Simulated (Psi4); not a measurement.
**C2H5Si2: single-point calculation**

C2H5Si2, multiplicity 2, computed with HF/6-311+G**, UHF (Psi4 1.11).

The geometry comes from this level: PBE0-D4/def2-TZVP.

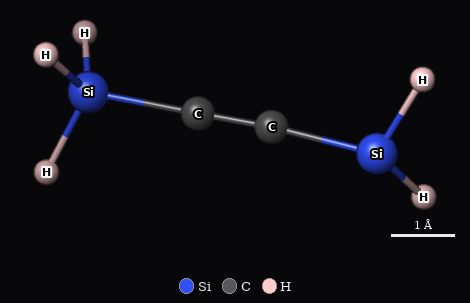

The structure as given in the input (ball-and-stick view, seen at a tilt).

Key numbers

| quantity | value |
| --- | --- |
| outcome | converged |
| total energy | −656.459596 hartree |
| basis functions | 134 |
| ⟨S²⟩ | 0.884 |
| dipole moment | 0.17 D |
| hardware | 1 thread of Intel Xeon @ 2.50GHz (Skylake/Cascade Lake), 16 GiB of memory available, shared host |
| wall time | 6.6 s |
| peak memory | 0.29 GiB |

Notes

The record of the run, not the program, notes: spin contaminated. ⟨S²⟩ is 0.88 against 0.75 for a pure state: the solution is spin-contaminated.

The input (job.dat)
```
memory 1600 MB

molecule mol {
  0 2
  Si    -0.083300     2.376400    -1.321900
  C     -0.023100     0.801400    -0.449000
  C      0.126900    -0.244300     0.159700
  Si     0.325700    -1.814500     1.066500
  H     -0.415500     2.194400    -2.755900
  H     -0.980900     3.343200    -0.644000
  H     -0.967800    -2.540700     1.082700
  H      1.354200    -2.640400     0.388100
  H      0.752400    -1.521900     2.456600
  units angstrom
  symmetry c1
}

set {
  basis 6-311+G**
  reference uhf
  scf_type df
  diis_max_vecs 4
}

energy_value = energy('scf')
```

Command:
```bash
psi4 -n 1 job.dat job.out
```

What the program printed
```
Psi4 1.11 release

   => Loading Basis Set <=

    Name: 6-311+G**
    Role: ORBITAL
    Keyword: BASIS

         ---------------------------------------------------------
                                   SCF
                              UHF Reference
                        1 Threads,   1525 MiB Core
         ---------------------------------------------------------

  ==> Geometry <==

    Molecular point group: c1
    Full point group: C1

    Geometry (in Angstrom), charge = 0, multiplicity = 2:

       Center              X                  Y                   Z               Mass
    ------------   -----------------  -----------------  -----------------  -----------------
         SI          -0.174690976354     2.126603885435    -1.203239852510    27.976926534650
         C           -0.114490976354     0.551603885435    -0.330339852510    12.000000000000
         C            0.035509023646    -0.494096114565     0.278360147490    12.000000000000
         SI           0.234309023646    -2.064296114565     1.185160147490    27.976926534650
         H           -0.506890976354     1.944603885435    -2.637239852510     1.007825032230
         H           -1.072290976354     3.093403885435    -0.525339852510     1.007825032230
         H           -1.059190976354    -2.790496114565     1.201360147490     1.007825032230
         H            1.262809023646    -2.890196114565     0.506760147490     1.007825032230
         H            0.661009023646    -1.771696114565     2.575260147490     1.007825032230

  Running in c1 symmetry.

  Rotational constants: A =      1.74012  B =      0.04389  C =      0.04362 [cm^-1]
  Rotational constants: A =  52167.40275  B =   1315.92279  C =   1307.75838 [MHz]
  Nuclear repulsion =  158.480323119532102

  Charge       = 0
  Multiplicity = 2
  Electrons    = 45
  Nalpha       = 23
  Nbeta        = 22

  ==> Algorithm <==

  SCF Algorithm Type is DF.
  DIIS enabled.
  MOM disabled.
  Fractional occupation disabled.
  Guess Type is SAD.
  Energy threshold   = 1.00e-06
  Density threshold  = 1.00e-06
  Integral threshold = 1.00e-12

  ==> Primary Basis <==

  Basis Set: 6-311+G**
    Blend: 6-311+G**
    Number of shells: 68
    Number of basis functions: 134
    Number of Cartesian functions: 138
    Spherical Harmonics?: true
    Max angular momentum: 2

   => Loading Basis Set <=

    Name: (6-311+G** AUX)
    Role: JKFIT
    Keyword: DF_BASIS_SCF

  ==> Integral Setup <==

  DFHelper Memory: AOs need 0.086 GiB; user supplied 1.118 GiB.
  SCF_SUBTYPE=INCORE selected. In-core MEM_DF algorithm will be used.
  Using in-core AOs.

  ==> MemDFJK: Density-Fitted J/K Matrices <==

    J tasked:                   Yes
    K tasked:                   Yes
    wK tasked:                   No
    Memory [MiB]:              1144
    Algorithm:                 Core
    Schwarz Cutoff:           1E-12
    Mask sparsity (%):       8.9218
    Fitting Condition:        1E-10

   => Auxiliary Basis Set <=

  Basis Set: (6-311+G** AUX)
    Blend: HEAVY-AUG-CC-PVTZ-JKFIT
    Number of shells: 194
    Number of basis functions: 650
    Number of Cartesian functions: 797
    Spherical Harmonics?: true
    Max angular momentum: 4

  Minimum eigenvalue in the overlap matrix is 2.6066820017E-06.
  Reciprocal condition number of the overlap matrix is 3.4428005120E-07.
    Using symmetric orthogonalization.

  ==> Pre-Iterations <==

  SCF Guess: Superposition of Atomic Densities via on-the-fly atomic UHF (no occupation information).

   -------------------------
    Irrep   Nso     Nmo
   -------------------------
     A        134     134
   -------------------------
    Total     134     134
   -------------------------

  ==> Iterations <==

                           Total Energy        Delta E     RMS |[F,P]|

   @DF-UHF iter SAD:  -655.28144571694099   -6.55281e+02   0.00000e+00
   @DF-UHF iter   1:  -656.28617803748443   -1.00473e+00   3.49945e-03 DIIS/ADIIS
   @DF-UHF iter   2:  -656.40987588613746   -1.23698e-01   1.82749e-03 DIIS/ADIIS
   @DF-UHF iter   3:  -656.45135621162126   -4.14803e-02   4.28547e-04 DIIS/ADIIS
   @DF-UHF iter   4:  -656.45715550518048   -5.79929e-03   2.01768e-04 DIIS/ADIIS
   @DF-UHF iter   5:  -656.45839516878505   -1.23966e-03   1.06504e-04 DIIS/ADIIS
   @DF-UHF iter   6:  -656.45872598754306   -3.30819e-04   5.41334e-05 DIIS
   @DF-UHF iter   7:  -656.45886190242084   -1.35915e-04   3.75897e-05 DIIS
   @DF-UHF iter   8:  -656.45895577075305   -9.38683e-05   3.31786e-05 DIIS
   @DF-UHF iter   9:  -656.45905290986502   -9.71391e-05   3.08192e-05 DIIS
   @DF-UHF iter  10:  -656.45920678053483   -1.53871e-04   2.73998e-05 DIIS
   @DF-UHF iter  11:  -656.45941232599091   -2.05545e-04   2.13404e-05 DIIS
   @DF-UHF iter  12:  -656.45955557237755   -1.43246e-04   1.26470e-05 DIIS
   @DF-UHF iter  13:  -656.45958281434991   -2.72420e-05   8.15115e-06 DIIS
   @DF-UHF iter  14:  -656.45958996791785   -7.15357e-06   5.72647e-06 DIIS
   @DF-UHF iter  15:  -656.45959335276029   -3.38484e-06   4.22320e-06 DIIS
   @DF-UHF iter  16:  -656.45959453573960   -1.18298e-06   3.12630e-06 DIIS
   @DF-UHF iter  17:  -656.45959489790812   -3.62169e-07   2.40284e-06 DIIS
   @DF-UHF iter  18:  -656.45959511328851   -2.15380e-07   1.85418e-06 DIIS
   @DF-UHF iter  19:  -656.45959529646530   -1.83177e-07   1.37757e-06 DIIS
   @DF-UHF iter  20:  -656.45959540541469   -1.08949e-07   1.15820e-06 DIIS
   @DF-UHF iter  21:  -656.45959546216568   -5.67510e-08   1.03911e-06 DIIS
   @DF-UHF iter  22:  -656.45959552418003   -6.20144e-08   9.27549e-07 DIIS
  Energy and wave function converged.

  ==> Post-Iterations <==

   @Spin Contamination Metric:   1.338821052E-01
   @S^2 Expected:                7.500000000E-01
   @S^2 Observed:                8.838821052E-01
   @S   Expected:                5.000000000E-01
   @S   Observed:                5.000000000E-01

    Orbital Energies [Eh]
    ---------------------

    Alpha Occupied:

       1A    -68.803037     2A    -68.797521     3A    -11.237338
       4A    -11.225110     5A     -6.150265     6A     -6.143497
       7A     -4.264019     8A     -4.254855     9A     -4.253796
      10A     -4.250752    11A     -4.250470    12A     -4.250435
      13A     -1.033368    14A     -0.796282    15A     -0.746687
      16A     -0.593474    17A     -0.539425    18A     -0.512324
      19A     -0.509202    20A     -0.500680    21A     -0.427614
      22A     -0.402677    23A     -0.328061

    Alpha Virtual:

      24A      0.046811    25A      0.058001    26A      0.071428
      27A      0.074176    28A      0.075066    29A      0.088077
      30A      0.089560    31A      0.094314    32A      0.102271
      33A      0.117261    34A      0.173958    35A      0.174101
      36A      0.178837    37A      0.180486    38A      0.184640
      39A      0.193753    40A      0.203874    41A      0.204182
      42A      0.215693    43A      0.233066    44A      0.255261
      45A      0.266285    46A      0.275815    47A      0.299584
      48A      0.323652    49A      0.360550    50A      0.362642
      51A      0.386434    52A      0.390564    53A      0.462453
      54A      0.477567    55A      0.509292    56A      0.519261
      57A      0.561247    58A      0.561487    59A      0.596672
      60A      0.671038    61A      0.714923    62A      0.717291
      63A      0.725816    64A      0.786693    65A      0.791006
      66A      0.815270    67A      0.816195    68A      0.875096
      69A      0.889424    70A      0.913791    71A      0.998650
      72A      1.006597    73A      1.013846    74A      1.062948
      75A      1.070330    76A      1.071194    77A      1.092356
      78A      1.204134    79A      1.377387    80A      1.396296
      81A      1.399505    82A      1.413578    83A      1.437136
      84A      1.471202    85A      1.480473    86A      1.485315
      87A      1.514956    88A      1.522931    89A      1.547286
      90A      1.594727    91A      1.614585    92A      1.623151
      93A      1.701358    94A      1.750869    95A      1.783853
      96A      1.821599    97A      1.829389    98A      1.844428
      99A      1.881679   100A      1.902678   101A      1.904518
     102A      1.918718   103A      2.176661   104A      2.230518
     105A      2.400522   106A      2.403759   107A      2.404138
     108A      2.464268   109A      2.489689   110A      2.542288
     111A      2.915532   112A      2.933030   113A      2.940916
     114A      2.980694   115A      3.077725   116A      3.083718
     117A      3.148903   118A      3.150925   119A      3.389593
     120A      3.394625   121A      3.669835   122A      3.828116
     123A      6.179107   124A      6.336615   125A     12.193626
     126A     12.293375   127A     12.306042   128A     12.318814
     129A     12.378326   130A     12.401612   131A     24.449009
     132A     25.909015   133A    143.986025   134A    144.160037

    Beta Occupied:

       1A    -68.798013     2A    -68.796189     3A    -11.237677
       4A    -11.223324     5A     -6.144154     6A     -6.140977
       7A     -4.252004     8A     -4.250914     9A     -4.250905
      10A     -4.249810    11A     -4.249298    12A     -4.240675
      13A     -1.028141    14A     -0.783467    15A     -0.724514
      16A     -0.581551    17A     -0.534744    18A     -0.508342
      19A     -0.499036    20A     -0.495945    21A     -0.412868
      22A     -0.401810

    Beta Virtual:

      23A      0.025099    24A      0.048468    25A      0.059794
      26A      0.072854    27A      0.074457    28A      0.079154
      29A      0.090086    30A      0.095680    31A      0.097160
      32A      0.107371    33A      0.145728    34A      0.174225
      35A      0.175493    36A      0.185716    37A      0.189641
      38A      0.198413    39A      0.204576    40A      0.205303
      41A      0.210837    42A      0.231925    43A      0.239399
      44A      0.261523    45A      0.273381    46A      0.279078
      47A      0.301948    48A      0.325479    49A      0.362475
      50A      0.369890    51A      0.388238    52A      0.426390
      53A      0.467692    54A      0.486095    55A      0.513992
      56A      0.528823    57A      0.567611    58A      0.574253
      59A      0.600988    60A      0.685687    61A      0.726206
      62A      0.730644    63A      0.732036    64A      0.791819
      65A      0.793609    66A      0.829085    67A      0.830276
      68A      0.885841    69A      0.892218    70A      0.951920
      71A      1.002420    72A      1.014780    73A      1.024380
      74A      1.069324    75A      1.073203    76A      1.074276
      77A      1.099762    78A      1.208429    79A      1.383601
      80A      1.400906    81A      1.406884    82A      1.418818
      83A      1.447134    84A      1.478054    85A      1.486148
      86A      1.499094    87A      1.515647    88A      1.524285
      89A      1.559596    90A      1.598440    91A      1.622083
      92A      1.630285    93A      1.704643    94A      1.756490
      95A      1.786904    96A      1.824016    97A      1.831665
      98A      1.845842    99A      1.884486   100A      1.903838
     101A      1.907634   102A      1.921345   103A      2.178408
     104A      2.233001   105A      2.403026   106A      2.405177
     107A      2.405525   108A      2.468136   109A      2.491134
     110A      2.544998   111A      2.917402   112A      2.934514
     113A      2.942268   114A      2.982436   115A      3.079209
     116A      3.085188   117A      3.151409   118A      3.151546
     119A      3.392757   120A      3.395234   121A      3.671612
     122A      3.829372   123A      6.186050   124A      6.341024
     125A     12.212133   126A     12.294623   127A     12.306050
     128A     12.320668   129A     12.379115   130A     12.404052
     131A     24.449575   132A     25.909501   133A    143.989011
     134A    144.161871

    Final Occupation by Irrep:
              A
    DOCC [    22 ]
    SOCC [     1 ]
    NA   [    23 ]
    NB   [    22 ]

  @DF-UHF Final Energy:  -656.45959552418003

   => Energetics <=

    Nuclear Repulsion Energy =            158.4803231195321018
    One-Electron Energy =               -1221.8046583111777181
    Two-Electron Energy =                 406.8647396674654715
    Total Energy =                       -656.4595955241800311

  UHF NO Occupations:
  HONO-2 :   21  A 1.9783743
  HONO-1 :   22  A 1.9572156
  HONO-0 :   23  A 1.0000000
  LUNO+0 :   24  A 0.0427844
  LUNO+1 :   25  A 0.0216257
  LUNO+2 :   26  A 0.0014857
  LUNO+3 :   27  A 0.0010397

Computation Completed

Properties will be evaluated at   0.000000,   0.000000,   0.000000 [a0]

Properties computed using the SCF density matrix

 Multipole Moments:

 ------------------------------------------------------------------------------------
     Multipole            Electronic (a.u.)      Nuclear  (a.u.)        Total (a.u.)
 ------------------------------------------------------------------------------------

 L = 1.  Multiply by 2.5417464519 to convert [e a0] to [Debye]
 Dipole X            :          0.7285614           -0.6685736            0.0599877
 Dipole Y            :          2.2428088           -2.2620497           -0.0192409
 Dipole Z            :         -1.0239140            1.0503223            0.0264084
 Magnitude           :                                                    0.0683092

 ------------------------------------------------------------------------------------

	total time  =          5 seconds =       0.08 minutes

    Psi4 run time: 0:00:04.73
```
